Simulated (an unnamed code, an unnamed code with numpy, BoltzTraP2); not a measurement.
## LiCuBr2 (invented, CuAu-ordered zincblende type): Seebeck coefficient, 600 K against p-type doping, fitted and tested on a withheld row

System: LiCuBr2 (invented, CuAu-ordered zincblende type), 1 Li, 1 Cu and 2 Br in the cell, space group P-4m2. Cell as run: a = 4.035, b = 4.035, c = 5.645 Å, angles 90.0, 90.0, 90.0°, 4 atoms. From the study “Band extrema and thermoelectric coefficients of LiCuBr2 (invented, CuAu-ordered zincblende type)”.

Method: DFT PBEsol, scalar-relativistic, plane waves, PAW (unnamed code). Settings shared by all rows: cutoff 420 eV. Semilocal functionals usually give gaps that are too small, and light masses that are too light along with them. Spin–orbit coupling is left out, which can shift and split bands of the heavier elements. The structure was built on a prototype and is not known to exist; its stability against other structures was not tested.

Boltzmann transport in rigid bands with a constant relaxation time, without phonon drag. Mean of the diagonal.

Computed values, one withheld:

| p-type doping (cm⁻³) | Seebeck coefficient, 600 K (μV/K) |
| --- | --- |
| 1.000e17 | 983.7 |
| 1.000e18 | ? |
| 3.000e18 | 690.7 |
| 1.000e19 | 587.1 |
| 3.000e19 | 492.8 |
| 1.000e20 | 390.3 |
| 3.000e20 | 299.2 |
| 1.000e21 | 206.0 |

**Question.** What Seebeck coefficient, 600 K should the row at p-type doping = 1.000e18 cm⁻³ hold? Fit a suitable law to the other rows.

**Law.** For a non-degenerate semiconductor the Seebeck coefficient moves by (k/e) ln 10 = 198 μV/K for each decade of carriers, a straight line in log10 n. Only rows with |S| over 200 μV/K (a picked bound, near the onset of degeneracy) and past any maximum of |S| are used. In symbols, S = c0 + c1 log10 n, with Seebeck coefficient, 600 K in μV/K.

**Fit.** Least squares on 7 rows: the means are 19.3473 for log10 n and 521.4 for the value; the sums about the means are Sxx = 10.8383 and Sxy = -2116.88. So c1 = Sxy/Sxx = -195.314 and c0 = 521.4 − c1 × 19.3473 = 4300.19.

| p-type doping (cm⁻³) | log10 n | computed | fit | computed − fit |
| --- | --- | --- | --- | --- |
| 1.000e17 | 17 | 983.7 | 979.85 | 3.85 |
| 3.000e18 | 18.477 | 690.7 | 691.37 | -0.67 |
| 1.000e19 | 19 | 587.1 | 589.22 | -2.12 |
| 3.000e19 | 19.477 | 492.8 | 496.06 | -3.26 |
| 1.000e20 | 20 | 390.3 | 393.91 | -3.61 |
| 3.000e20 | 20.477 | 299.2 | 300.75 | -1.55 |
| 1.000e21 | 21 | 206.0 | 198.60 | 7.40 |

The slope is -195 μV/K a decade, 98 % of the non-degenerate 198.

**Prediction.** At p-type doping = 1.000e18 cm⁻³, log10 n = 18, so the law predicts 784.54 μV/K. The computed value is 785.3 μV/K, 0.76 above the prediction (0.1 % of it). The row lies between fitted rows, so this is an interpolation. The miss is smaller than the rms residual of the fit, 3.79.

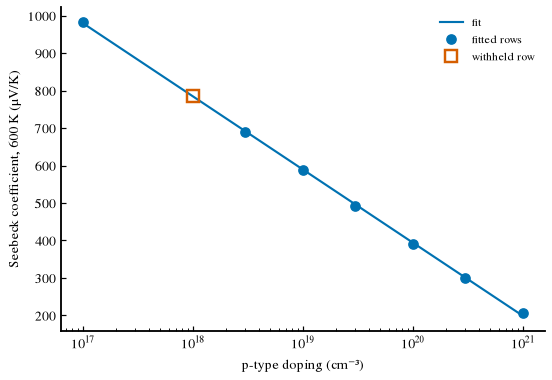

The rows, the fitted law and the withheld row.

Wall times in the study that this comes from, which may hold more runs than are used here (unnamed code, PBEsol, LiCuBr2, 4 atoms, cutoff 420 eV), all on 2 threads of Arm Neoverse N1, shared host:

| run | k-mesh | dense mesh | runs | wall time |
| --- | --- | --- | --- | --- |
| SCF | 4×4×4 | – | 1 | 3.9 s |
| cell relaxation | 8×8×6 | – | 3 | 26 to 73 s each |
| SCF, dense-mesh levels and bands, from a saved state | 8×8×6 | 14×14×10 | 1 | 53 s |
| SCF and states at listed k-points, from a saved state | 8×8×6 | – | 1 | 29 s |

[Hosts, paths, dates, database ids (printed as entryN), source tags and the programs' standing remarks are cut or masked in the printed files.]
